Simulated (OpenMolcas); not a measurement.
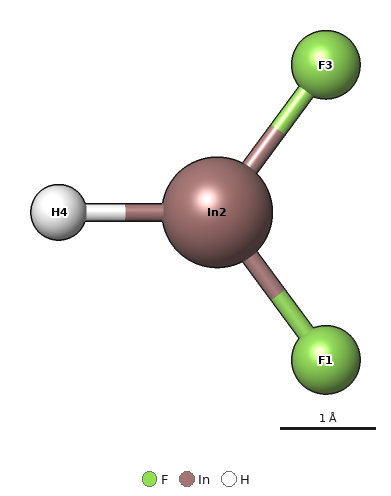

Figure 1. The input geometry (ball-and-stick view, seen on its broad side; atoms are numbered from 1 in the order of the input). Sticks mark near contacts.

# Run report: InHF$_{2}$, excited-state calculation (part 1 of 3)

InHF$_{2}$, SMILES [F][InH][F], computed with MC-PDFT (tOPBE)/ANO-R2, sfX2C (OpenMolcas 26.06).

The geometry comes from this level: PBE0-D4/def2-TZVP.

**Input file**
```
>>> EXPORT MOLCAS_PRINT=2

&GATEWAY
  Coord
  4
  angstrom
  F       -1.694300      -0.668800       0.241700
  In       0.043800       0.113800      -0.088400
  F        1.340800      -1.004700       0.811200
  H        0.365400       1.499400      -0.984800
  Basis = ANO-R2
  Group = NoSym
  RICD

&SEWARD
  GridInput
  Grid=UltraFine
  End of Grid

&RASSCF
  FileOrb = $CurrDir/step2.RasOrb
  Spin = 1
  Nactel = 4 0 0
  Inactive = 32
  Ras2 = 4
  CIRoot = 2 2 1
  OrbListing = NoCore
  OrbAppear = Compact
  CMSI

&MCPDFT
  KSDFT = T:OPBE
  MSPDFT
```

Machine: 1 thread of AMD EPYC (Zen 3), 176 GiB of memory available, shared host.

Run as:
```bash
export MOLCAS_MEM=1860
pymolcas step3.inp > step3.log
```

**What the program printed**
```
--- Start Module: gateway ---

                                              &GATEWAY

                       available to each process: 1.9 GB of memory, 1 thread

++    Symmetry information:
      ---------------------

                    Character Table for C1

                             E
                    a        1  x, y, xy, Rz, z, xz, Ry, yz, Rx, I
--

++    Basis set information:
      ----------------------

      Basis set label: F.ANO-R...4S4P2D1F.

      Electronic valence basis set:
      ------------------
      Associated Effective Charge   9.000000 au
      Associated Actual Charge      9.000000 au
      Nuclear Model: Finite nucleus - Gaussian distribution
        Gaussian exponent, Xi/bohr**(-2):  5.35469E+08

      Shell  nPrim  nBasis  Cartesian Spherical Contaminant
         s      13       4        X
         p       8       4        X
         d       4       2                 X
         f       3       1                 X

      Basis set label: IN.ANO-R...7S6P4D2F1G.

      Electronic valence basis set:
      ------------------
      Associated Effective Charge  49.000000 au
      Associated Actual Charge     49.000000 au
      Nuclear Model: Finite nucleus - Gaussian distribution
        Gaussian exponent, Xi/bohr**(-2):  1.95486E+08

      Shell  nPrim  nBasis  Cartesian Spherical Contaminant
         s      23       7        X
         p      18       6        X
         d      12       4                 X
         f       6       2                 X
         g       5       1                 X

      Basis set label: F.ANO-R...4S4P2D1F.

      Electronic valence basis set:
      ------------------
      Associated Effective Charge   9.000000 au
      Associated Actual Charge      9.000000 au
      Nuclear Model: Finite nucleus - Gaussian distribution
        Gaussian exponent, Xi/bohr**(-2):  5.35469E+08

      Shell  nPrim  nBasis  Cartesian Spherical Contaminant
         s      13       4        X
         p       8       4        X
         d       4       2                 X
         f       3       1                 X

      Basis set label: H.ANO-R...3S2P1D.

      Electronic valence basis set:
      ------------------
      Associated Effective Charge   1.000000 au
      Associated Actual Charge      1.000000 au
      Nuclear Model: Finite nucleus - Gaussian distribution
        Gaussian exponent, Xi/bohr**(-2):  2.12482E+09

      Shell  nPrim  nBasis  Cartesian Spherical Contaminant
         s       7       3        X
         p       4       2        X
         d       2       1                 X
--

++    Molecular structure info:
      -------------------------

                    ************************************************
                    **** Cartesian Coordinates / bohr, angstrom ****
                    ************************************************

     Center  Label                x              y              z                     x              y              z
        1      F1              -3.201763      -1.263849       0.456747             -1.694300      -0.668800       0.241700
        2      IN2              0.082770       0.215051      -0.167052              0.043800       0.113800      -0.088400
        3      F3               2.533745      -1.898608       1.532946              1.340800      -1.004700       0.811200
        4      H4               0.690506       2.833455      -1.861002              0.365400       1.499400      -0.984800

                    ***************************************
                    *    InterNuclear Distances / bohr    *
                    ***************************************

               1 F1            2 IN2           3 F3            4 H4
    1 F1       0.000000
    2 IN2      3.655739        0.000000
    3 F3       5.870023        3.655793        0.000000
    4 H4       6.108160        3.177240        6.108096        0.000000

                    *******************************************
                    *    InterNuclear Distances / angstrom    *
                    *******************************************

               1 F1            2 IN2           3 F3            4 H4
    1 F1       0.000000
    2 IN2      1.934534        0.000000
    3 F3       3.106283        1.934562        0.000000
    4 H4       3.232299        1.681323        3.232265        0.000000
--

            Nuclear Potential Energy            273.43072273 au

--- Stop Module: gateway /rc=_RC_ALL_IS_WELL_ ---
--- Module gateway spent 10 seconds ---

--- Start Module: seward ---

                                              &SEWARD

                       available to each process: 1.9 GB of memory, 1 thread

               SEWARD will generate:
                  Multipole Moment integrals up to order  2
                  Kinetic Energy integrals
                  Nuclear Attraction integrals (finite nuclei - Gaussian type)
                  One-Electron Hamiltonian integrals
                  Velocity integrals
                  Relativistic X2C integrals
                  Orbital angular momentum around ( -0.0161  -0.2113   0.1087 )
                  Velocity quadrupole around ( -0.0161  -0.2113   0.1087 )
                  Atomic mean-field integrals
                  RI decomposed two-electron repulsion integrals stored Cholesky style
                   - acCD auxiliary basis
                   - CD Threshold:   1.00E-04

                   Integrals are discarded if absolute value <: 1.00E-14
                   Integral cutoff threshold is set to       <: 1.00E-16

            Nuclear Potential Energy            273.43072273 au

      Basis set specifications :
      Symmetry species         a
      Basis functions          148

--- Stop Module: seward /rc=_RC_ALL_IS_WELL_ ---
--- Module seward spent 10 seconds ---

--- Start Module: rasscf ---

                                              &RASSCF

                       available to each process: 1.9 GB of memory, 1 thread

      Header of the ONEINT file:
      --------------------------

      OrdInt status: non-squared

      Cartesian coordinates in angstrom:
      -----------------------------------------------------
      No.  Label        X            Y            Z
      -----------------------------------------------------
       1   F1        -1.69430000  -0.66880000   0.24170000
       2   IN2        0.04380000   0.11380000  -0.08840000
       3   F3         1.34080000  -1.00470000   0.81120000
       4   H4         0.36540000   1.49940000  -0.98480000
      -----------------------------------------------------
      Nuclear repulsion energy =  273.43072273

++    Wave function specifications:
      -----------------------------

      Number of closed shell electrons          64
      Number of electrons in active shells       4
      Max number of holes in RAS1 space          0
      Max nr of electrons in RAS3 space          0
      Number of inactive orbitals               32
      Number of active orbitals                  4
      Number of secondary orbitals             112
      Spin quantum number                      0.0
      State symmetry                             1
--

++    Orbital specifications:
      -----------------------

      Symmetry species                           1
                                                 a
      Frozen orbitals                            0
      Inactive orbitals                         32
      Active orbitals                            4
      RAS1 orbitals                              0
      RAS2 orbitals                              4
      RAS3 orbitals                              0
      Secondary orbitals                       112
      Deleted orbitals                           0
      Number of basis functions                148
--

++    CI expansion specifications:
      ----------------------------

      Number of CSFs                            20
      Number of spin combinations               21
      Number of determinants                    36
      Number of root(s) required                 2
      Root chosen for geometry opt.              2
      CI roots used                              1     2
      weights                                0.500 0.500
      highest root included in the CI            2
      max. size of the explicit Hamiltonian     20
--

++    Optimization specifications:
      ----------------------------

      RASSCF algorithm: LK RI/DF
      Maximum number of macro iterations       200
      Maximum number of SX iterations          100
      Threshold for RASSCF energy            1.000E-08
      Threshold for max MO rotation          1.000E-01
      Threshold for max BLB element          1.000E-04
      Level shift parameter                  5.000E-01
      Make Quasi-Newton update
--

      The MO-coefficients are taken from the file:
      step2.RasOrb
      Title: RASSCF average (pseudo-natural) orbitals

      Total molecular charge    0.00

      ************************************************************************************************************************
      *                                            Wave function control section                                             *
      ************************************************************************************************************************

                                         RASSCF iterations: Energy and convergence statistics
                                         ----------------------------------------------------

          iter iter root      energy       change     param      element    value   shift minimum  type update hh:mm:ss
 Nr of preliminary CI iterations:   1
      Total energies have been shifted. Add                -6000.00 au
        1   1    4    0   -77.96760516    0.00E+00   1.51E-05   31  47 1 -7.08E-06   0.23   0.00    SX    NO    0:00:02
        2   1    4    0   -77.96760516   -5.35E-10   8.81E-06   35  39 1  2.91E-06   0.23   0.00    SX    NO    0:00:01
        3   1    4    0   -77.96760516   -1.18E-10   6.97E-06   35  39 1  2.29E-06   0.23   0.00    SX    NO    0:00:01
        4   1    4    0   -77.96760516   -5.18E-11  -5.47E-06   35  39 1  1.79E-06   0.23   0.00    SX    NO    0:00:01
      Convergence after  4 iterations
        5   1    4    0   -77.96760516   -5.82E-11  -5.47E-06   35  39 1  1.42E-06   0.23   0.00    SX    NO    0:00:01

     CMS INTERMEDIATE-STATE OPTIMIZATION

    CMS INTERMEDIATE-STATE OPTIMIZATION
     START MATRIX          XMS INTERMEDIATE STATES
     OPT ALGO                               JACOBI
     Q_a-a THRESHOLD                      1.00E-08
     MAX CYCLES                                100
     MIN CYCLES                                  5
 =======================================================================
       Cycle   Rot. Angle (deg.)         Q_a-a             Q_a-a Diff.
 -----------------------------------------------------------------------
         1          -1.6              10.68639292          6.3066E-005
         2          -1.6              10.68639292          3.5527E-015
         3          -1.6              10.68639292         -3.5527E-015
         4          -1.6              10.68639292          1.7764E-015
         5          -1.6              10.68639292          0.0000E+000
    CONVERGENCE REACHED
 =======================================================================

 =======================================================================

           Do_Rotate.txt is found in scratch directory.
           Following properties are for CMS intermediate states.

 =======================================================================

      ************************************************************************************************************************
                                                      Wave function printout:
                       occupation of active orbitals, and spin coupling of open shells (u,d: Spin up or down)
      ************************************************************************************************************************

      Note: transformation to natural orbitals
      has been made, which may change the order of the CSFs.

      printout of CI-coefficients larger than  0.05 for root  1
      energy=   -6078.107701
      conf/sym  1111     Coeff  Weight
             1  2200  -0.98053 0.96143
             2  2ud0   0.11798 0.01392
             5  u20d  -0.09344 0.00873
             6  2020   0.06563 0.00431
            10  udud  -0.05128 0.00263
            14  0202   0.07024 0.00493
            15  uudd  -0.05994 0.00359

      printout of CI-coefficients larger than  0.05 for root  2
      energy=   -6077.827509
      conf/sym  1111     Coeff  Weight
             4  u2d0  -0.98345 0.96717
             9  ud20  -0.14399 0.02073
            13  02ud   0.10837 0.01174

      Natural orbitals and occupation numbers for root  1
      sym 1:   1.982480   1.979509   0.017549   0.020463

      Natural orbitals and occupation numbers for root  2
      sym 1:   0.981451   1.999614   1.018588   0.000347
```

Time and hardware: the OpenMolcas run behind this (4 atoms in its input) took 41 s on one thread of AMD EPYC 7R43 (Zen 3). The machine was shared, so the time is rough.
